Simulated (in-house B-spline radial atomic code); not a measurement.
Es²⁰⁺ (Z = 99, 79 electrons) in the configuration [Xe] 4f14 5d10 6s1. The calculation used an in-house B-spline radial code at this level: Dirac-Hartree-Fock, average of configuration, Fermi nucleus, basis-set limit.

Wanted: the electron density ρ(r) on a logarithmic scale.

The density falls from 7.6×10⁶ electrons/bohr³ at the inner end (r = 0.00020 bohr) to 0.001 at r = 1.91 bohr, a common measure of the size of an atom or ion. The highest occupied orbital, 6s (⟨r⟩ = 1.05 bohr, −422.2 eV), is also the most diffuse and sets the fall-off far out: over the last part drawn ln ρ falls by 8.2 per bohr, against 2√(−2ε) = 11 for the pure exponential. The steps in the slope mark the shells; the radial density has its minima at 0.016, 0.066 and 0.19 bohr.

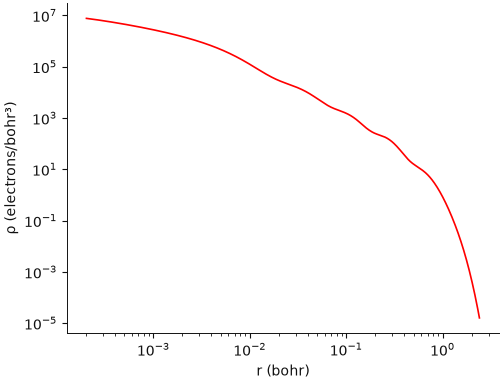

A run of the calculation behind this took 1.2 s of wall time on one thread (processor not recorded).
